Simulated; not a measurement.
## Nudged elastic band of MoHCl5F2

System: MoHCl5F2.
Method: RKS PBE/def2-SVP.

It belongs to a series of runs on one base structure; here: band between the two ends. Figures and captions count atoms from 1; the log counts them from 0 in places.

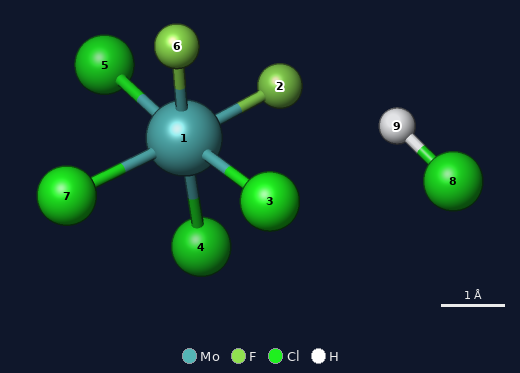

The starting structure (ball-and-stick view, seen at a tilt; atoms are numbered from 1 in the order of the input). Sticks mark near contacts.

**Input**
```yaml
crystal:
  periodic: [false, false, false]
  atoms:
    - { symbol: Mo, position_ang: [-0.183714, -0.036092, -0.311523] }
    - { symbol: F, position_ang: [-0.054743, 0.334149, 1.538968] }
    - { symbol: Cl, position_ang: [2.110714, 0.084871, -0.431506] }
    - { symbol: Cl, position_ang: [-0.378621, 2.213814, -0.718738] }
    - { symbol: Cl, position_ang: [-2.467807, -0.243605, -0.030433] }
    - { symbol: F, position_ang: [-0.014399, -1.835899, 0.141193] }
    - { symbol: Cl, position_ang: [-0.357913, -0.575436, -2.531744] }
    - { symbol: Cl, position_ang: [2.517802, 1.970273, 2.477561] }
    - { symbol: H, position_ang: [1.397581, 1.304125, 2.480221] }
basis:
  gaussian: { orbitals: def2-SVP }
hamiltonian:
  xc: pbe
neb:
  order_check: false
  images: 7
  f_tol: 0.03
  max_iterations: 60
  final_atoms:
    - { symbol: Mo, position_ang: [0.32980191, 0.43143048, -0.4980575] }
    - { symbol: F, position_ang: [-0.24496851, -0.35602898, 3.20840948] }
    - { symbol: Cl, position_ang: [2.43202352, 0.22207411, -1.44282517] }
    - { symbol: Cl, position_ang: [0.00107523, 2.40327147, -1.63277966] }
    - { symbol: Cl, position_ang: [-1.72315845, 0.60359112, 0.52206016] }
    - { symbol: F, position_ang: [0.66296658, -1.1329737, 0.45466939] }
    - { symbol: Cl, position_ang: [-0.58737371, -0.81838347, -2.20055001] }
    - { symbol: Cl, position_ang: [1.2921198, 1.61466859, 1.30059925] }
    - { symbol: H, position_ang: [0.40641362, 0.24855038, 2.90247305] }
  initial_path:
    images:
      - { positions_ang: [[-0.183714, -0.036092, -0.311523], [-0.054743, 0.334149, 1.538968], [2.110714, 0.084871, -0.431506], [-0.378621, 2.213814, -0.718738], [-2.467807, -0.243605, -0.030433], [-0.014399, -1.835899, 0.141193], [-0.357913, -0.575436, -2.531744], [2.517802, 1.970273, 2.477561], [1.397581, 1.304125, 2.480221]] }
      - { positions_ang: [[-0.13727881, -0.0311929, -0.22878495], [-0.04245971, 0.27608153, 1.688253], [2.16103628, 0.06122291, -0.31678341], [-0.28503892, 2.23283315, -0.56644791], [-2.42784265, -0.1885212, -0.01995623], [-0.00908202, -1.82285589, 0.1354644], [-0.26584781, -0.46794683, -2.47054598], [2.31569063, 1.932328, 2.04498551], [1.259723, 1.22425123, 2.34781457]] }
      - { positions_ang: [[-0.09084362, -0.02629379, -0.1460469], [-0.03017642, 0.21801406, 1.837538], [2.21135856, 0.03757482, -0.20206083], [-0.19145683, 2.25185231, -0.41415782], [-2.3878783, -0.1334374, -0.00947946], [-0.00376504, -1.80981278, 0.1297358], [-0.17378261, -0.36045767, -2.40934796], [2.11357926, 1.894383, 1.61241002], [1.12186501, 1.14437745, 2.21540815]] }
      - { positions_ang: [[-0.04440843, -0.02139469, -0.06330884], [-0.01789313, 0.15994659, 1.986823], [2.26168085, 0.01392673, -0.08733824], [-0.09787475, 2.27087146, -0.26186772], [-2.34791396, -0.07835361, 0.0009973], [0.00155194, -1.79676967, 0.1240072], [-0.08171742, -0.2529685, -2.34814995], [1.91146789, 1.85643801, 1.17983453], [0.98400701, 1.06450368, 2.08300172]] }
      - { positions_ang: [[0.00202676, -0.01649558, 0.01942921], [-0.00560984, 0.10187912, 2.136108], [2.31200313, -0.00972136, 0.02738434], [-0.00429266, 2.28989062, -0.10957763], [-2.30794961, -0.02326981, 0.01147407], [0.00686891, -1.78372657, 0.1182786], [0.01034777, -0.14547934, -2.28695193], [1.70935652, 1.81849301, 0.74725904], [0.84614902, 0.9846299, 1.95059529]] }
      - { positions_ang: [[0.08397055, 0.09548593, -0.10994247], [-0.06544951, -0.0125979, 2.40418337], [2.34200823, 0.04822751, -0.34016803], [-0.00295069, 2.31823583, -0.49037814], [-2.16175182, 0.13344542, 0.1391206], [0.17089333, -1.62103835, 0.2023763], [-0.1390826, -0.31370537, -2.26535145], [1.60504734, 1.76753691, 0.88559409], [0.73621517, 0.80061002, 2.18856473]] }
      - { positions_ang: [[0.16591434, 0.20746745, -0.23931414], [-0.12528917, -0.12707493, 2.67225874], [2.37201333, 0.10617638, -0.70772041], [-0.00160871, 2.34658104, -0.87117864], [-2.01555403, 0.29016065, 0.26676712], [0.33491775, -1.45835014, 0.286474], [-0.28851297, -0.4819314, -2.24375097], [1.50073816, 1.7165808, 1.02392914], [0.62628132, 0.61659014, 2.42653417]] }
      - { positions_ang: [[0.24785812, 0.31944896, -0.36868582], [-0.18512884, -0.24155196, 2.94033411], [2.40201842, 0.16412525, -1.07527279], [-0.00026674, 2.37492626, -1.25197915], [-1.86935624, 0.44687589, 0.39441364], [0.49894217, -1.29566192, 0.37057169], [-0.43794334, -0.65015743, -2.22215049], [1.39642898, 1.6656247, 1.1622642], [0.51634747, 0.43257026, 2.66450361]] }
      - { positions_ang: [[0.32980191, 0.43143048, -0.4980575], [-0.24496851, -0.35602898, 3.20840948], [2.43202352, 0.22207411, -1.44282517], [0.00107523, 2.40327147, -1.63277966], [-1.72315845, 0.60359112, 0.52206016], [0.66296658, -1.1329737, 0.45466939], [-0.58737371, -0.81838347, -2.20055001], [1.2921198, 1.61466859, 1.30059925], [0.40641362, 0.24855038, 2.90247305]] }
```

Launch command:
```bash
dft run input.yaml --threads 4 --pin off --max-ram 5120MiB --backend cpu --events-out ev --progress --plain --runs-dir out
```

**What the program printed**
```
Engine: dft, aarch64-unknown-linux-gnu
Functional definition: PBE
  parameter kappa = 0.804
  parameter beta = 0.06672455060314922
  exchange = pbe_x(kappa = kappa, mu = beta*pi^2/3)
  correlation = pbe_c(beta = beta)
1632 factors; their error is unknown
mean field evaluation 1: about -69865.3686 eV, gradient 5.8e1 eV
mean field evaluation 2: about -69550.6365 eV, gradient 3.5e2 eV
mean field evaluation 4: about -69862.1825 eV, gradient 6.6e1 eV
mean field evaluation 8: about -69871.8588 eV, gradient 4.6e-2 eV
mean field evaluation 16: about -69840.7975 eV, gradient 6.8e1 eV
mean field -69871.77030370 eV, -2567.7401978739 hartree, gradient 1.1e-5 eV, S^2 0.000000; 0 other end points of the search recorded, 0 dependent functions left out
the calculation of the forces begins
reference -69871.77037684 eV, -2567.7402005618 hartree; 59, 59 occupied and 95, 95 virtual orbitals, 1632 factors
1632 factors; their error is unknown
mean field evaluation 32: about -69865.4551 eV, gradient 5.7e1 eV
mean field -69871.37536023 eV, -2567.7256839692 hartree, gradient 2.1e-5 eV, S^2 0.000000; 1 other end points of the search recorded, 0 dependent functions left out
[... from here on the field's lines of each further geometry are left out, up to the last ...]
NEB iter   1: max|band force component| = 8.399e0 eV/Å  barrier→ = 8.8190 eV  barrier← = 8.4240 eV  Δτ_max = 0.1997 Å  (1346 SCF iters)
NEB iter   2: max|band force component| = 5.474e0 eV/Å  barrier→ = 5.1841 eV  barrier← = 4.7891 eV  Δτ_max = 0.1979 Å  (345 SCF iters)
NEB iter   3: max|band force component| = 3.109e0 eV/Å  barrier→ = 3.0991 eV  barrier← = 2.7042 eV  Δτ_max = 0.2000 Å  (323 SCF iters)
NEB iter   4: max|band force component| = 1.783e0 eV/Å  barrier→ = 2.1780 eV  barrier← = 1.7831 eV  Δτ_max = 0.1999 Å  (319 SCF iters)
NEB iter   5: max|band force component| = 1.342e0 eV/Å  barrier→ = 1.5852 eV  barrier← = 1.1903 eV  Δτ_max = 0.1556 Å  (327 SCF iters)
NEB iter   6: max|band force component| = 9.815e-1 eV/Å  barrier→ = 1.4530 eV  barrier← = 1.0581 eV  Δτ_max = 0.1331 Å  (282 SCF iters)
NEB iter   7: max|band force component| = 6.649e-1 eV/Å  barrier→ = 1.3464 eV  barrier← = 0.9515 eV  Δτ_max = 0.1148 Å  (289 SCF iters)
NEB iter   8: max|band force component| = 8.266e-1 eV/Å  barrier→ = 1.2991 eV  barrier← = 0.9041 eV  Δτ_max = 0.0579 Å  (277 SCF iters)
NEB iter   9: max|band force component| = 4.865e-1 eV/Å  barrier→ = 1.2603 eV  barrier← = 0.8654 eV  CI = image 4  Δτ_max = 0.1146 Å  (268 SCF iters)
NEB iter  10: max|band force component| = 9.694e-1 eV/Å  barrier→ = 1.1910 eV  barrier← = 0.7961 eV  CI = image 4  Δτ_max = 0.0579 Å  (293 SCF iters)
NEB iter  11: max|band force component| = 5.453e-1 eV/Å  barrier→ = 1.1501 eV  barrier← = 0.7551 eV  CI = image 4  Δτ_max = 0.1166 Å  (259 SCF iters)
NEB iter  12: max|band force component| = 5.586e-1 eV/Å  barrier→ = 1.0693 eV  barrier← = 0.6744 eV  CI = image 4  Δτ_max = 0.1162 Å  (283 SCF iters)
NEB iter  13: max|band force component| = 2.312e-1 eV/Å  barrier→ = 1.0016 eV  barrier← = 0.6066 eV  CI = image 4  Δτ_max = 0.2000 Å  (284 SCF iters)
NEB iter  14: max|band force component| = 4.096e-1 eV/Å  barrier→ = 0.9236 eV  barrier← = 0.5287 eV  CI = image 4  Δτ_max = 0.0999 Å  (290 SCF iters)
NEB iter  15: max|band force component| = 2.695e-1 eV/Å  barrier→ = 0.9093 eV  barrier← = 0.5144 eV  CI = image 4  Δτ_max = 0.1992 Å  (264 SCF iters)
NEB iter  16: max|band force component| = 2.566e-1 eV/Å  barrier→ = 0.9086 eV  barrier← = 0.5136 eV  CI = image 4  Δτ_max = 0.1995 Å  (276 SCF iters)
NEB iter  17: max|band force component| = 2.549e-1 eV/Å  barrier→ = 0.9085 eV  barrier← = 0.5135 eV  CI = image 4  Δτ_max = 0.0619 Å  (279 SCF iters)
NEB iter  18: max|band force component| = 1.129e-1 eV/Å  barrier→ = 0.9070 eV  barrier← = 0.5121 eV  CI = image 4  Δτ_max = 0.2000 Å  (249 SCF iters)
NEB iter  19: max|band force component| = 9.695e-2 eV/Å  barrier→ = 0.9053 eV  barrier← = 0.5104 eV  CI = image 4  Δτ_max = 0.0999 Å  (262 SCF iters)
NEB iter  20: max|band force component| = 4.709e-2 eV/Å  barrier→ = 0.9042 eV  barrier← = 0.5093 eV  CI = image 4  Δτ_max = 0.0512 Å  (238 SCF iters)
NEB iter  21: max|band force component| = 3.790e-2 eV/Å  barrier→ = 0.9044 eV  barrier← = 0.5094 eV  CI = image 4  Δτ_max = 0.0216 Å  (242 SCF iters)
the calculation of the forces begins
reference -69871.36662625 eV, -2567.7253630015 hartree; 59, 59 occupied and 95, 95 virtual orbitals, 1632 factors
1632 factors; their error is unknown
mean field evaluation 1664: about -69870.9554 eV, gradient 1.6e-1 eV
mean field -69870.86625055 eV, -2567.7069745337 hartree, gradient 2.3e-5 eV, S^2 0.000000; 4 other end points of the search recorded, 0 dependent functions left out
the calculation of the forces begins
reference -69870.86632598 eV, -2567.7069773057 hartree; 59, 59 occupied and 95, 95 virtual orbitals, 1632 factors
NEB iter  22: max|band force component| = 1.931e-2 eV/Å  barrier→ = 0.9041 eV  barrier← = 0.5091 eV  CI = image 4  Δτ_max = 0.0000 Å  (808 SCF iters)
```

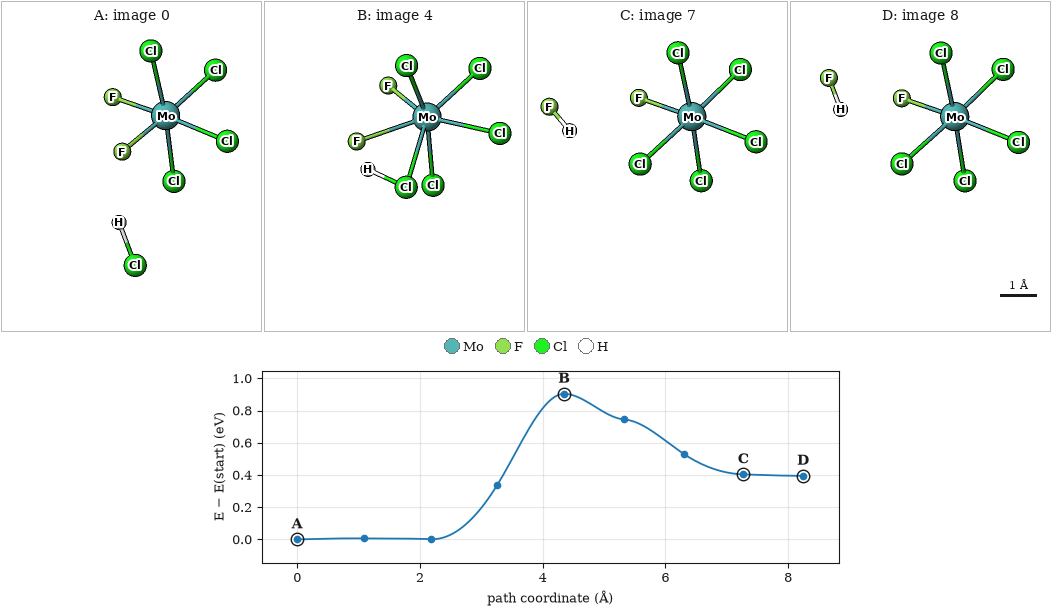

Images of the last band (counted from 0; ball-and-stick, seen at a tilt) above the energy along the path; the line is a cubic interpolation that uses the forces. The highest image is number 4, 0.904 eV above the start and 0.509 eV above the end (the climbing image); the end lies 0.395 eV above the start. The path is 8.24 Å long. The band converged in 22 iterations.

```
Total energy: -69870.86632598 eV, -2567.7069773057 hartree
Atom 0 at     0.167915     0.151101    -0.133754 Å, force    -0.007245     0.002293    -0.017654 eV/Å
Atom 1 at     0.495441    -0.429883     1.848240 Å, force     0.002596    -0.015273     0.014676 eV/Å
Atom 2 at     2.441517    -0.017984    -0.246949 Å, force    -0.006373     0.004249     0.001570 eV/Å
Atom 3 at     0.216968     2.194512    -1.248847 Å, force     0.008533    -0.003543     0.005390 eV/Å
Atom 4 at    -1.927831     0.605852     0.649330 Å, force     0.000190    -0.000011     0.002822 eV/Å
Atom 5 at    -0.092923    -1.693177    -0.036413 Å, force     0.005010     0.003379    -0.003208 eV/Å
Atom 6 at    -0.346600    -0.486892    -2.324045 Å, force    -0.001883    -0.002951     0.003387 eV/Å
Atom 7 at     0.866345     2.141686     1.863956 Å, force     0.003611     0.013155     0.000075 eV/Å
Atom 8 at     0.748067     0.750985     2.242480 Å, force    -0.004439    -0.001299    -0.007058 eV/Å
Dipole moment:     0.014896     0.122258    -0.029837 e Å
this run last wrote the band of iteration 22 to [file]
```

**The last band as extended XYZ (Å, eV, eV/Å)**
```
9
Properties=species:S:1:pos:R:3:forces:R:3 image=0 energy=-69871.77030
Mo   -0.1837   -0.0361   -0.3115    0.0040   0.0078  -0.0086
F    -0.0547    0.3341    1.5390   -0.0040   0.0034   0.0066
Cl    2.1107    0.0849   -0.4315   -0.0036   0.0050  -0.0011
Cl   -0.3786    2.2138   -0.7187   -0.0047   0.0031  -0.0058
Cl   -2.4678   -0.2436   -0.0304    0.0059   0.0019   0.0016
F    -0.0144   -1.8359    0.1412    0.0026  -0.0079   0.0020
Cl   -0.3579   -0.5754   -2.5317   -0.0017  -0.0055   0.0011
Cl    2.5178    1.9703    2.4776   -0.0064  -0.0127   0.0028
H     1.3976    1.3041    2.4802    0.0078   0.0050   0.0013
9
Properties=species:S:1:pos:R:3:forces:R:3 image=1 energy=-69871.76423
Mo   -0.1098   -0.1274   -0.3072    0.0004  -0.0004  -0.0011
F     0.1836    0.0389    1.5518    0.0018  -0.0014   0.0000
Cl    2.1742   -0.3002   -0.5745   -0.0001  -0.0018  -0.0015
Cl   -0.0183    2.1504   -0.5145    0.0022  -0.0003   0.0004
Cl   -2.3777   -0.0491    0.1226    0.0009   0.0010   0.0011
F    -0.1741   -1.9705   -0.0304   -0.0007  -0.0003  -0.0004
Cl   -0.4698   -0.4478   -2.5470   -0.0011   0.0005   0.0005
Cl    2.0555    2.4921    2.4288   -0.0028   0.0025   0.0007
H     1.3052    1.4296    2.4845   -0.0006   0.0002   0.0004
9
Properties=species:S:1:pos:R:3:forces:R:3 image=2 energy=-69871.76889
Mo    0.0075   -0.1860   -0.3563   -0.0026   0.0018  -0.0001
F     0.5106   -0.0530    1.4595   -0.0035  -0.0107  -0.0008
Cl    2.2190   -0.6092   -0.8666    0.0002   0.0126   0.0070
Cl    0.3214    2.0669   -0.5905   -0.0028   0.0084  -0.0101
Cl   -2.1845    0.1232    0.3004    0.0108   0.0137   0.0115
F    -0.2178   -2.0139   -0.0613   -0.0002   0.0007   0.0005
Cl   -0.6209   -0.4589   -2.5444    0.0075  -0.0047   0.0102
Cl    1.4099    2.8058    2.6934   -0.0052  -0.0058  -0.0124
H     1.1237    1.5414    2.5798   -0.0042  -0.0159  -0.0057
9
Properties=species:S:1:pos:R:3:forces:R:3 image=3 energy=-69871.43055
Mo    0.0786   -0.0739   -0.2699   -0.0267  -0.1345  -0.0648
F     0.5112   -0.2621    1.5805   -0.0314   0.0964  -0.1511
Cl    2.3584   -0.2282   -0.5320   -0.0401  -0.1077  -0.1241
Cl    0.2521    2.1236   -0.9176    0.0547  -0.0314   0.1869
Cl   -2.0068    0.4514    0.5433   -0.0678  -0.1117  -0.1108
F    -0.1799   -1.9107   -0.0947   -0.0285  -0.1319  -0.0500
Cl   -0.5117   -0.5540   -2.4330   -0.0353  -0.0474  -0.0946
Cl    1.1302    2.4831    2.3519    0.1089   0.2074   0.3083
H     0.9368    1.1872    2.3856    0.0661   0.2608   0.1002
9
Properties=species:S:1:pos:R:3:forces:R:3 image=4 energy=-69870.86625
Mo    0.1679    0.1511   -0.1338   -0.0072   0.0023  -0.0177
F     0.4954   -0.4299    1.8482    0.0026  -0.0153   0.0147
Cl    2.4415   -0.0180   -0.2469   -0.0064   0.0042   0.0016
Cl    0.2170    2.1945   -1.2488    0.0085  -0.0035   0.0054
Cl   -1.9278    0.6059    0.6493    0.0002   0.0000   0.0028
F    -0.0929   -1.6932   -0.0364    0.0050   0.0034  -0.0032
Cl   -0.3466   -0.4869   -2.3240   -0.0019  -0.0030   0.0034
Cl    0.8663    2.1417    1.8640    0.0036   0.0132   0.0001
H     0.7481    0.7510    2.2425   -0.0044  -0.0013  -0.0071
9
Properties=species:S:1:pos:R:3:forces:R:3 image=5 energy=-69871.02510
Mo    0.1850    0.3581   -0.2191    0.0074   0.0054  -0.0026
F     0.5627   -0.5402    2.3633   -0.0045  -0.0043   0.0174
Cl    2.4374   -0.0537   -0.2838    0.0019   0.0041  -0.0041
Cl    0.2222    2.3026   -1.5170    0.0021   0.0044  -0.0100
Cl   -1.9554    0.6141    0.5558   -0.0085  -0.0031   0.0000
F    -0.0386   -1.4609    0.0792    0.0023   0.0091   0.0046
Cl   -0.3347   -0.4483   -2.3550   -0.0030   0.0028  -0.0019
Cl    0.7579    2.0670    1.4250   -0.0016  -0.0047  -0.0167
H     0.7323    0.3777    2.5654    0.0040  -0.0137   0.0133
9
Properties=species:S:1:pos:R:3:forces:R:3 image=6 energy=-69871.23923
Mo    0.1629    0.4600   -0.4186   -0.0069   0.0323  -0.0641
F     0.6450   -0.6757    2.9390    0.0258  -0.0599   0.1780
Cl    2.4213    0.0367   -0.5884   -0.0047   0.0394  -0.0988
Cl    0.2196    2.3538   -1.7277   -0.0019   0.0373  -0.0528
Cl   -2.0235    0.7548    0.2461   -0.0237   0.0369  -0.0998
F     0.0448   -1.2033    0.3921    0.0286   0.0838   0.0848
Cl   -0.3781   -0.6371   -2.3754   -0.0116  -0.0363  -0.0132
Cl    0.7315    1.8855    1.3899   -0.0085  -0.0674   0.0035
H     0.7454    0.2416    2.7571    0.0028  -0.0661   0.0623
9
Properties=species:S:1:pos:R:3:forces:R:3 image=7 energy=-69871.36655
Mo    0.2345    0.4850   -0.5145   -0.0009  -0.0043  -0.0021
F     0.2313   -0.6217    3.3131   -0.0070  -0.0007   0.0070
Cl    2.4425    0.1560   -1.1186   -0.0014   0.0042  -0.0062
Cl    0.1350    2.4086   -1.7672   -0.0001   0.0021  -0.0011
Cl   -1.9426    0.7577    0.1947    0.0027  -0.0015  -0.0032
F     0.3518   -1.0489    0.5290    0.0061   0.0039  -0.0004
Cl   -0.4727   -0.7960   -2.2927   -0.0041  -0.0021   0.0005
Cl    0.9674    1.7353    1.3413    0.0065  -0.0006   0.0031
H     0.6218    0.1401    2.9288   -0.0016  -0.0009   0.0024
9
Properties=species:S:1:pos:R:3:forces:R:3 image=8 energy=-69871.37536
Mo    0.3298    0.4314   -0.4981   -0.0094   0.0109  -0.0041
F    -0.2450   -0.3560    3.2084    0.0251   0.0227  -0.0145
Cl    2.4320    0.2221   -1.4428   -0.0002   0.0015   0.0056
Cl    0.0011    2.4033   -1.6328   -0.0006  -0.0032   0.0015
Cl   -1.7232    0.6036    0.5221    0.0024  -0.0036  -0.0061
F     0.6630   -1.1330    0.4547    0.0029  -0.0045   0.0026
Cl   -0.5874   -0.8184   -2.2005   -0.0033  -0.0007   0.0006
Cl    1.2921    1.6147    1.3006    0.0087  -0.0020  -0.0002
H     0.4064    0.2485    2.9025   -0.0257  -0.0211   0.0146
```

**Summary**

| quantity | value |
| --- | --- |
| outcome | converged |
| highest image above the start | 0.904 eV |
| highest image above the end | 0.509 eV |
| hardware | 4 threads of Arm Neoverse V1, 24 GiB of memory available, shared host |
| wall time | 9.5 min (CPU time 37 min) |
| peak memory | 0.31 GiB |

The run takes a singlet; with an open-shell metal another spin state may lie lower. Whether the highest image is a saddle point, and of what order, was not checked.
